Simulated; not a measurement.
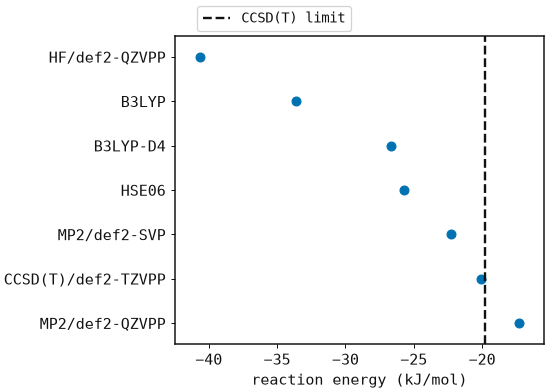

Electronic reaction energy of AlSnH₅S ([AlH2][S][SnH3]) + HCl (Cl) → SnH₃Cl ([Cl][SnH3]) + AlH₃S ([AlH2][SH]) (SMILES in brackets) at several levels (functionals in def2-TZVPP unless a basis is named), isolated molecules at PBE0-D4 triple-zeta geometries, minima by their frequencies, no zero-point or thermal terms. The line is frozen-core CCSD(T) at the basis limit (MP2 extrapolated from triple and quadruple zeta, plus CCSD(T) less MP2 in a smaller set). No dispersion term is added to B3LYP and HSE06. The distance of MP2/def2-SVP, CCSD(T)/def2-TZVPP and MP2/def2-QZVPP to the limit includes basis error. Core potentials past Kr.

What do zero-point energy and temperature add?

Answer. Zero-point change 2.9 kJ/mol; at 298.15 K and 1 bar the CCSD(T) limit plus thermal terms gives an enthalpy of reaction of −20.0 and a free energy of −20.6 kJ/mol (harmonic PBE0-D4 modes, ideal gas).

Give the values.

Answer.
| level | kJ/mol | less CCSD(T) limit |
| --- | --- | --- |
| HF/def2-QZVPP | −40.6 | −20.9 |
| B3LYP | −33.6 | −13.8 |
| B3LYP-D4 | −26.7 | −6.9 |
| HSE06 | −25.7 | −5.9 |
| MP2/def2-SVP | −22.3 | −2.5 |
| CCSD(T)/def2-TZVPP | −20.1 | −0.3 |
| MP2/def2-QZVPP | −17.3 | 2.4 |
| CCSD(T) limit | −19.8 | 0.0 |

Note: outer-core shells are correlated without core-valence functions, which makes the correlated values less sure; spin-orbit coupling is left out, and with Sn it can shift these values.
